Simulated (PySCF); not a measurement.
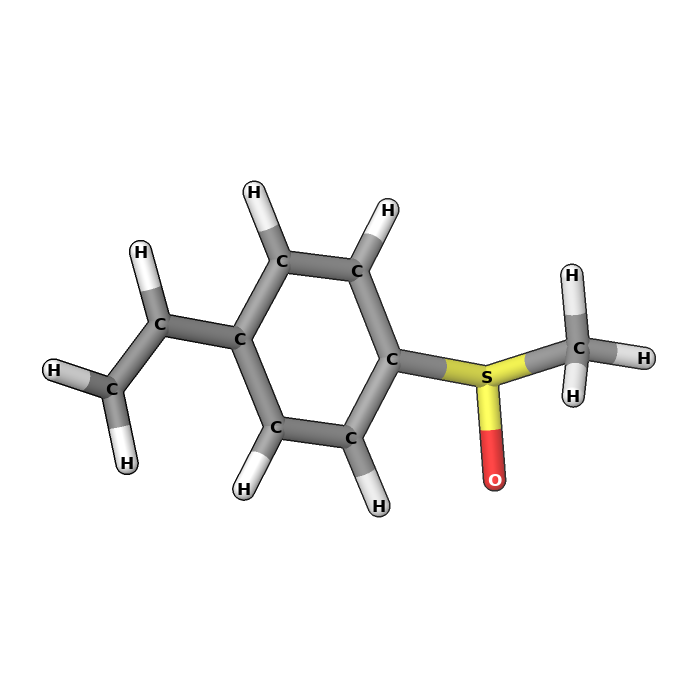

Stick drawing of a structure. Every bond is drawn as one stick, whatever its order.

Count the atoms of each element.

Answer. C9H10OS, 21 atoms: 9 carbon, 10 hydrogen, 1 oxygen and 1 sulfur.

Give a SMILES string for it.

Answer. C=Cc1ccc([S@@](C)=O)cc1

Count the bonded pairs by element.

Answer. 10 C–H, 8 C–C, 2 C–S, 1 O–S.

Which point group does it belong to?

Answer. C1.

Describe its rings.

Answer. Independent rings (smallest set): 1 of 6 members, 1 of them aromatic.

The parts below concern this one geometry. Atoms keep their numbers from picture to picture. The geometry was computed by an optimisation with PBE0-D3(BJ)/def2-SVP. No frequency run is at hand to confirm it as a minimum.

**Shape**

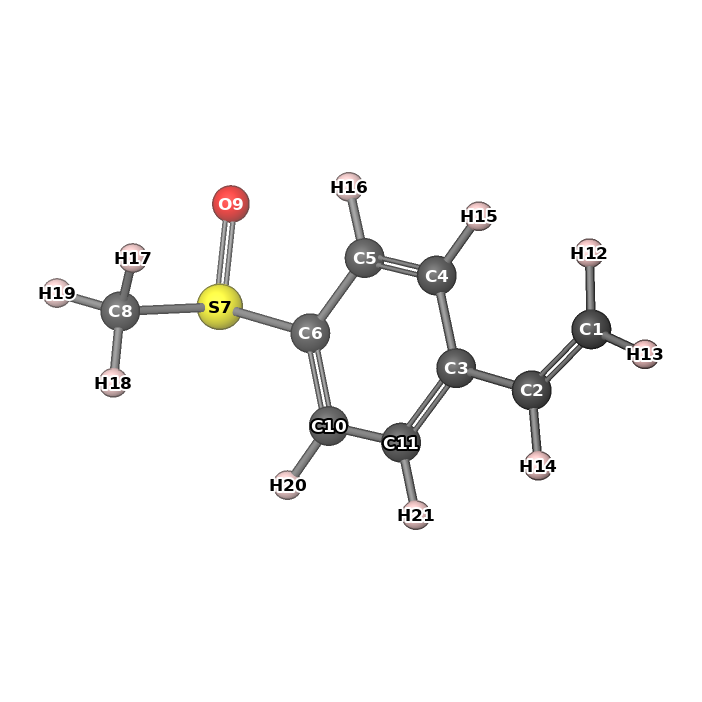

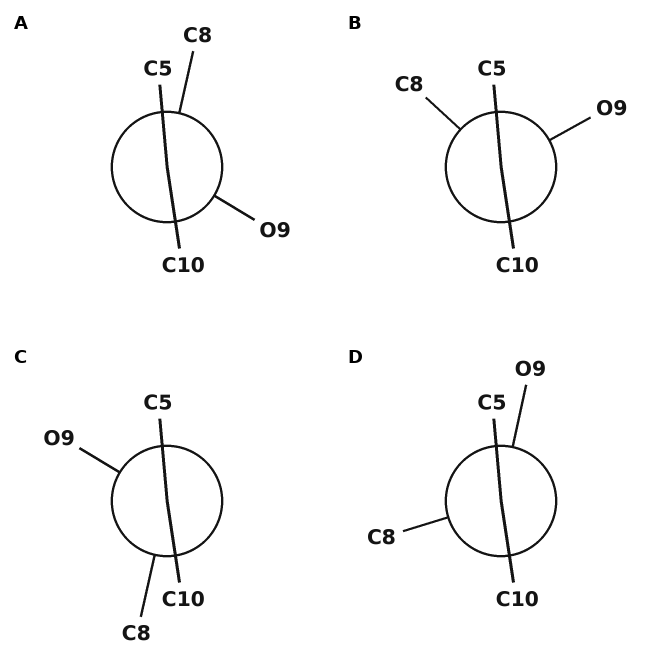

Atoms fade into the background with distance from the viewer. Bonds that would overlap in a projection are set slightly apart. No frequency run is at hand to confirm it as a minimum.

Which Newman projection shows the view along C6–S7, with C6 in front?

Answer. D. The torsion angle C5–C6–S7–O9 is 6°, synperiplanar (eclipsed).

**Ring current**

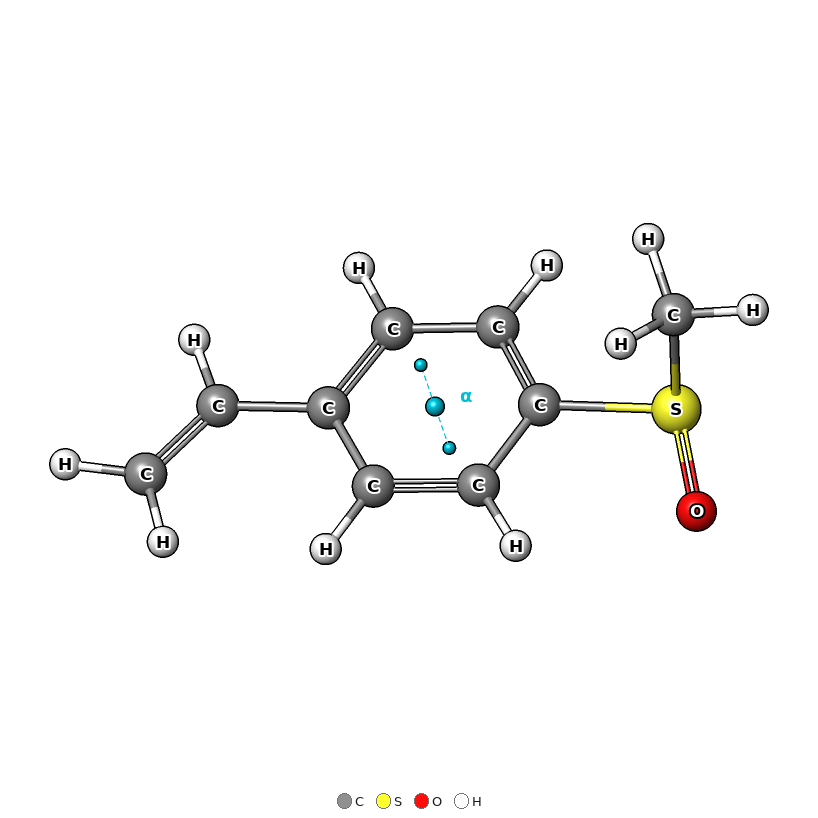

The small points mark where nucleus-independent chemical shifts (NICS) were computed: at the centre of each lettered ring and 1 Å above and below it. No frequency run is at hand to confirm it as a minimum. Properties computed with GIAO PBE0/pcSseg-1 NMR shielding, non-relativistic, IEF-PCM dimethylsulfoxide (PySCF 2.14.0).

Give NICS(0), NICS(1) and the out-of-plane component NICS(1)zz for each ring (means of the two sides).

```
ring  members  NICS(0)  NICS(1)  NICS(1)zz
   α       C6     −7.7    −10.7      −25.7
```

Values in ppm.

What do the values say about the ring currents?

Answer. Ring α: diatropic, as in an aromatic ring. NICS is one index among several.

**Electronic properties**

No frequency run is at hand to confirm it as a minimum. Level of theory: PBE0/pcSseg-1 in cyclohexane (IEF-PCM) (PySCF 2.14.0).

Computed properties:

- dipole moment: 4.50 D
- HOMO energy (Kohn–Sham orbital): −6.57 eV
- LUMO energy (Kohn–Sham orbital): −1.51 eV
- HOMO–LUMO gap: 5.06 eV

**NMR shielding**

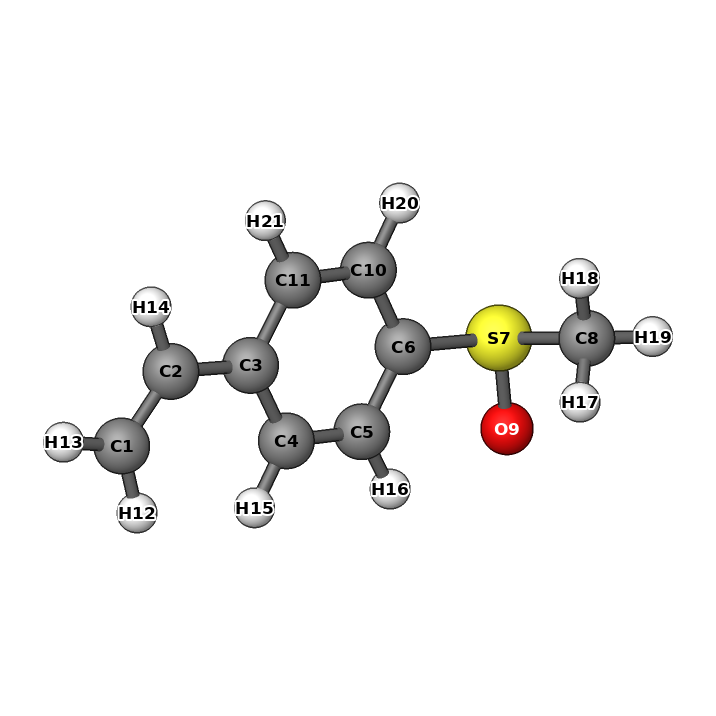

No frequency run is at hand to confirm it as a minimum. Method: GIAO PBE0/pcSseg-1 NMR shielding, non-relativistic, IEF-PCM dimethylsulfoxide (PySCF 2.14.0). Principal shieldings σ11 ≤ σ22 ≤ σ33, span Ω = σ33 − σ11, skew κ = 3(σiso − σ22)/Ω.

Give the shielding tensors of the S atoms.

```
atom   σ11    σ22    σ33   σiso      Ω     κ
  S7  79.2  108.5  423.2  203.6  344.0  0.83
```

Shieldings and span in ppm.

**Quadrupole coupling**

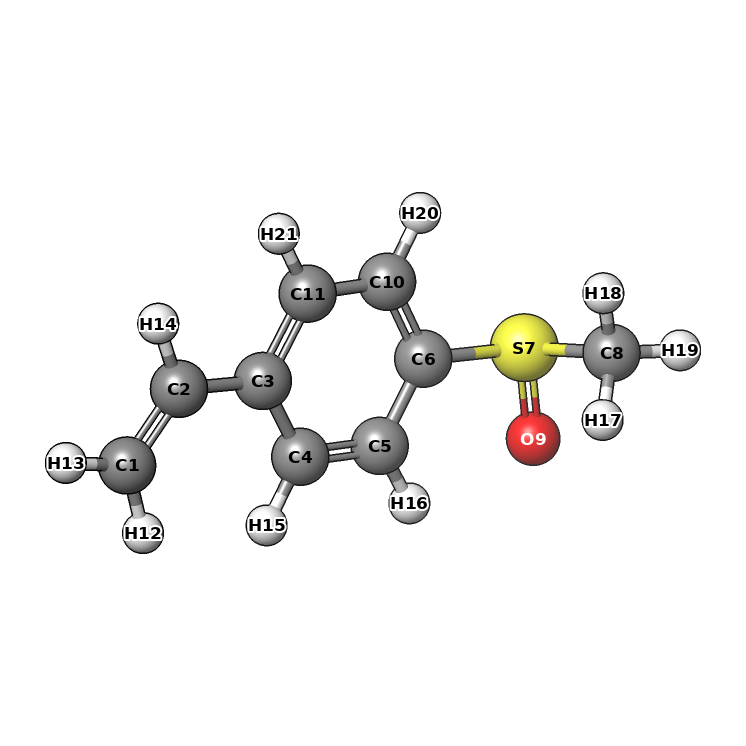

No frequency run is at hand to confirm it as a minimum. Electric field gradients from the ground-state density, PBE0/pcSseg-1 in cyclohexane (IEF-PCM) (PySCF 2.14.0), non-relativistic apart from any core potentials.

Give the largest field-gradient component, the quadrupole coupling constant and the asymmetry for 33S at S7 (Q = −67.81 mb), 17O at O9 (Q = −25.6 mb), 2H at H12 (Q = 2.86 mb), 2H at H13 (Q = 2.86 mb).

```
atom  V_zz (a.u.)  e²qQ/h (MHz)     η
  S7       −2.103          33.5  0.13
  O9        1.926        −11.58  0.30
 H12        0.305         0.205  0.06
 H13        0.307         0.206  0.05
```

Wall-clock times with 21 atoms in the input: PBE0/pcSseg-1 NMR shielding (2 runs), 37 to 39 s each; PBE0-D3(BJ)/def2-SVP geometry optimisation, 95 s. They ran on one thread of AMD EPYC 9R45. Each time covers all that its run computed. The hosts were shared with other jobs, which can slow a run.
